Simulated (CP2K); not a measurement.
**PM6 run of C2H10N2Si (SMILES CN(C)[SiH2]N)**

Aim: the energy change on altering one bond length of C2H10N2Si at PM6, from 2 runs. 

The results are computed with CP2K 2026.2.

2 further runs of the same task are left out: 1 that didn't finish, 1 set aside as unsound or not needed.

### Step 1. The structure to begin with

C2H10N2Si: 15 atoms, total charge 0, spin state singlet. As SMILES, `CN(C)[SiH2]N`. Geometry: a rough force-field guess. This is one conformer, not always the lowest.

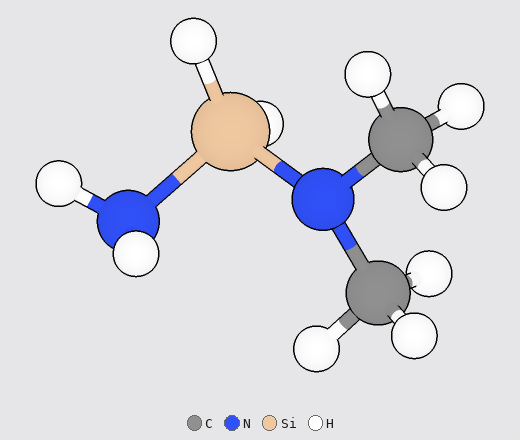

Viewed from a chosen angle; carbon grey, nitrogen blue, silicon light orange, hydrogen white.

### Step 2. Energy and forces at PM6

Input file job.inp:

```
&FORCE_EVAL
    METHOD Quickstep
    &DFT
        CHARGE 0
        MULTIPLICITY 1
        &QS
            METHOD PM6
            EPS_DEFAULT 1.0E-10
            &SE
                &COULOMB
                    CUTOFF [angstrom] 50
                    RC_RANGE [angstrom] 0
                &END COULOMB
                &EXCHANGE
                    CUTOFF [angstrom] 50
                    RC_RANGE [angstrom] 0
                &END EXCHANGE
            &END SE
        &END QS
        &POISSON
            PERIODIC NONE
            POISSON_SOLVER ANALYTIC
        &END POISSON
        &SCF
            SCF_GUESS ATOMIC
            EPS_SCF 1.0E-07
            MAX_SCF 150
            ADDED_MOS 4
            &DIAGONALIZATION
                ALGORITHM STANDARD
            &END DIAGONALIZATION
            &MIXING
                METHOD DIRECT_P_MIXING
                ALPHA 0.4
            &END MIXING
        &END SCF
        &PRINT
            &MOMENTS
                PERIODIC F
                REFERENCE COM
                MAX_MOMENT 1
            &END MOMENTS
            &MO ON
                ENERGIES T
                OCCUPATION_NUMBERS T
                NDIGITS 6
                &EACH
                    QS_SCF 0
                &END EACH
                ADD_LAST NUMERIC
            &END MO
            &HIRSHFELD OFF
            &END HIRSHFELD
        &END PRINT
    &END DFT
    &SUBSYS
        &CELL
            ABC [angstrom] 11.8 12.2 12.2
            PERIODIC NONE
        &END CELL
        &COORD
            UNIT bohr
            C     -1.1769214    -2.3468509     1.5512762
            N      0.2690970    -0.1464538     0.6077359
            C      2.7671260    -0.4089367     1.6417941
            Si     0.0122832     1.0249874    -2.3954168
            N     -2.9407918     2.4498409    -2.1191389
            H     -1.1544337    -2.4008970     3.5887789
            H     -3.2268963    -1.9895037     1.1028442
            H     -0.5929961    -4.0281402     0.6808683
            H      2.7739290    -0.6307906     3.8038297
            H      3.9714484     1.2921947     1.3842244
            H      3.8123335    -2.0269202     0.8830690
            H     -0.2210980    -1.0395383    -4.2256166
            H      1.6879034     3.0167588    -2.9324770
            H     -3.0337663     4.0022510    -3.2246287
            H     -2.9884129     3.1363784    -0.2913958
        &END COORD
        &TOPOLOGY
            &CENTER_COORDINATES
            &END CENTER_COORDINATES
        &END TOPOLOGY
    &END SUBSYS
    &PRINT
        &FORCES ON
        &END FORCES
    &END PRINT
&END FORCE_EVAL

&GLOBAL
    PROJECT_NAME job
    RUN_TYPE ENERGY_FORCE
    PRINT_LEVEL MEDIUM
&END GLOBAL
```

Started as:

```bash
$ OMP_NUM_THREADS=1 cp2k.psmp -i job.inp -o job.out
```

What it wrote:

```text
CP2K| version string:                                       CP2K version 2026.2
[...]
 GLOBAL| Method name                                                        CP2K
[...]
 GLOBAL| Run type                                                   ENERGY_FORCE
[...]
                             - Atoms:                                         15
[...]
                             - Spherical basis functions:                     35
[...]
 Number of electrons:                                                         32
[...]
     1 P_Mix/Diag. 0.40E+00    0.0     0.82628989       -20.7097518519 -2.07E+01
[...]
    21 DIIS/Diag.  0.36E-07    0.0     0.00000005       -29.8912227935 -2.84E-14
  *** SCF run converged in    21 steps ***
  Core-core repulsion energy [eV]:                           2488.98349023408036
  Core Hamiltonian energy [eV]:                             -1293.29428345412816
  Two-electron integral energy [eV]:                        -4018.14148830880913
  Electronic energy [eV]:                                   -3302.36502760853318
  Total energy [eV]:                                         -813.38153737445248
  Atomic reference energy [eV]:                               813.11896434113874
  Heat of formation [kcal/mol]:                                -6.05507847384032
[...]
 SE_DIPOLE| Moment [Debye]         -1.54411615      -0.22526746      -1.53365115
 SE_DIPOLE| Derivative [a.u.]       0.00000000       0.00000000       0.00000000
 ENERGY| Total FORCE_EVAL ( QS ) energy [hartree]            -29.891222793451533
 FORCES| Atomic forces [hartree/bohr]
 FORCES|   Atom     x               y               z               |f|
 FORCES|      1 -4.04525029E-02  2.68815541E-02 -4.07281621E-03   4.87402378E-02
 FORCES|      2  5.94740736E-03 -1.62521638E-02  6.46651223E-03   1.84748549E-02
 FORCES|      3  4.80972485E-02  1.13791079E-02  3.75670922E-02   6.20815257E-02
 FORCES|      4 -2.90803263E-02 -1.53131960E-02 -1.15178874E-02   3.48255808E-02
 FORCES|      5  7.19192054E-03  1.94078501E-02  3.57670684E-03   2.10043138E-02
 FORCES|      6  3.30895801E-03 -5.16570044E-03  1.29763763E-02   1.43533970E-02
 FORCES|      7  3.09536863E-03 -5.38992025E-03 -8.31566332E-04   6.27088907E-03
 FORCES|      8  5.59480799E-03 -2.68203400E-02 -6.29506547E-03   2.81115699E-02
 FORCES|      9 -2.98152026E-03  7.33440392E-04 -1.76331341E-02   1.78984585E-02
 FORCES|     10 -1.41399505E-03  3.16755010E-04 -2.54836742E-03   2.93153411E-03
 FORCES|     11  4.95743339E-03 -5.07567258E-03 -3.16944327E-04   7.10204559E-03
 FORCES|     12  6.44236754E-03  5.70014436E-03 -3.07799325E-03   9.13618015E-03
 FORCES|     13  1.91471776E-02  6.39251431E-03 -5.34359848E-03   2.08813959E-02
[...]
```

It took 1.6 s on 1 thread of Intel Xeon Platinum 8259CL at 2.50GHz (Skylake/Cascade Lake), shared host; peak memory 0.19 GiB.

### Step 3. The distorted shape

Input file molecule.inp:

```
&global
    project molecule
    run_type ENERGY_FORCE
    print_level MEDIUM
&end global

&force_eval
    method Quickstep
    &dft
        &qs
            method PM6
            eps_default 1.0E-10
            &se
                &coulomb
                    cutoff [angstrom] 50
                    rc_range [angstrom] 0
                &end coulomb
                &exchange
                    cutoff [angstrom] 50
                    rc_range [angstrom] 0
                &end exchange
            &end se
        &end qs
        &poisson
            periodic NONE
            poisson_solver ANALYTIC
        &end poisson
        &scf
            scf_guess ATOMIC
            eps_scf 1.0E-07
            max_scf 150
            added_mos 4
            &diagonalization
                algorithm STANDARD
            &end diagonalization
            &mixing
                method DIRECT_P_MIXING
                alpha 0.4
            &end mixing
        &end scf
        &print
            &moments
                periodic F
                reference COM
                max_moment 1
            &end moments
            &mo ON
                energies T
                occupation_numbers T
                ndigits 6
                &each
                    qs_scf 0
                &end each
                add_last NUMERIC
            &end mo
            &hirshfeld OFF
            &end hirshfeld
        &end print
    &end dft
    &subsys
        &cell
            abc 11.8 12.2 12.8
            periodic NONE
        &end cell
        &coord
            UNIT bohr
            C     -1.1904141    -2.3144251     0.3288350
            N      0.2556044    -0.1140280    -0.6147052
            C      2.7536333    -0.3765109     0.4193529
            Si    -0.0012094     1.0574133    -3.6178580
            N     -2.9542844     2.4822668    -3.3415800
            H     -1.1544337    -2.4008970     3.5887789
            H     -3.2403890    -1.9570779    -0.1195970
            H     -0.6064887    -3.9957144    -0.5415728
            H      2.7604363    -0.5983648     2.5813886
            H      3.9579558     1.3246205     0.1617832
            H      3.7988408    -1.9944944    -0.3393721
            H     -0.2345906    -1.0071125    -5.4480577
            H      1.6744107     3.0491846    -4.1549182
            H     -3.0472590     4.0346768    -4.4470698
            H     -3.0019055     3.1688043    -1.5138369
        &end coord
        &topology
            &center_coordinates
            &end center_coordinates
        &end topology
    &end subsys
    &print
        &forces ON
        &end forces
    &end print
&end force_eval
```

Started as:

```bash
$ OMP_NUM_THREADS=1 cp2k.psmp molecule.inp > molecule.out
```

What it wrote:

```text
CP2K| version string:                                       CP2K version 2026.2
[...]
 GLOBAL| Method name                                                        CP2K
[...]
 GLOBAL| Run type                                                   ENERGY_FORCE
[...]
                             - Atoms:                                         15
[...]
                             - Spherical basis functions:                     35
[...]
 Number of electrons:                                                         32
[...]
     1 P_Mix/Diag. 0.40E+00    0.0     0.82440838       -20.8873953636 -2.09E+01
[...]
    20 DIIS/Diag.  0.35E-07    0.0     0.00000009       -29.7915497162 -2.56E-13
  *** SCF run converged in    20 steps ***
  Core-core repulsion energy [eV]:                           2458.88897593853289
  Core Hamiltonian energy [eV]:                             -1286.99342686330147
  Two-electron integral energy [eV]:                        -3965.12968816723333
  Electronic energy [eV]:                                   -3269.55827094691813
  Total energy [eV]:                                         -810.66929500838523
  Atomic reference energy [eV]:                               813.11896434113874
  Heat of formation [kcal/mol]:                                56.49072129604885
[...]
 SE_DIPOLE| Moment [Debye]         -1.58738698      -0.23512535      -1.89360793
 SE_DIPOLE| Derivative [a.u.]       0.00000000       0.00000000       0.00000000
 ENERGY| Total FORCE_EVAL ( QS ) energy [hartree]            -29.791549716170117
 FORCES| Atomic forces [hartree/bohr]
 FORCES|   Atom     x               y               z               |f|
 FORCES|      1 -3.65783063E-02  3.25284881E-02  7.85219906E-02   9.25298765E-02
 FORCES|      2 -3.31926852E-03 -3.22279150E-02  2.46302766E-02   4.06977466E-02
 FORCES|      3  4.75691908E-02  1.13089718E-02  3.69427871E-02   6.12820551E-02
 FORCES|      4 -2.95112005E-02 -1.53620102E-02 -9.76680895E-03   3.46740951E-02
 FORCES|      5  7.35369974E-03  1.95079139E-02  3.28028757E-03   2.11044045E-02
 FORCES|      6  2.97807833E-03  3.81202170E-03 -1.15242748E-01   1.15344230E-01
 FORCES|      7  9.47604529E-03 -6.21111360E-03  1.13829077E-02   1.60606337E-02
 FORCES|      8  6.54412104E-03 -2.38244823E-02  7.70446733E-03   2.58803071E-02
 FORCES|      9 -3.93308499E-03  2.70832940E-04 -1.74575368E-02   1.78971534E-02
 FORCES|     10 -1.17479789E-03  2.57218044E-04 -2.50614268E-03   2.77975940E-03
 FORCES|     11  4.84121048E-03 -5.16516522E-03 -1.15673540E-04   7.08022817E-03
 FORCES|     12  6.51350701E-03  5.72930471E-03 -3.05267950E-03   9.19617084E-03
 FORCES|     13  1.91149376E-02  6.30586976E-03 -5.41269923E-03   2.08432758E-02
[...]
```

Wall time 1.5 s (1 thread of Intel Xeon Platinum 8259CL at 2.50GHz (Skylake/Cascade Lake), shared host); peak memory 0.19 GiB.

### Step 4. Summary of results

Level: PM6.

| quantity | value |
| --- | --- |
| first shape: total energy | -29.89122 Eh |
| first shape: dipole moment | 2.19 D |
| first shape: HOMO energy | -8.86 eV |
| first shape: LUMO energy | 0.50 eV |
| first shape: HOMO–LUMO gap | 9.36 eV |
| first shape: heat of formation at this unrelaxed shape | -6.1 kcal/mol |
| first shape: largest force on an atom | 3.192 eV/Å |
| distorted shape: total energy | -29.79155 Eh |
| distorted shape: dipole moment | 2.48 D |
| distorted shape: HOMO energy | -8.66 eV |
| distorted shape: LUMO energy | 0.52 eV |
| distorted shape: HOMO–LUMO gap | 9.18 eV |
| distorted shape: heat of formation at this unrelaxed shape | 56.5 kcal/mol |
| distorted shape: largest force on an atom | 5.931 eV/Å |
| energy change with the C1–H6 bond stretched from 1.079 to 1.726 Å | 2.712 eV |

One bond (distorted shape) is far stretched, which a spin-restricted single reference describes badly. With the C1–H6 bond stretched from 1.079 to 1.726 Å the energy rises by 2.71 eV (63 kcal/mol). The first shape isn't relaxed at this level, so the change isn't measured from a minimum. A restricted reference can't describe the breaking bond well at this length. The largest force (first shape) is 3.19 eV/Å: the shape isn't a stationary point for this species at this level.
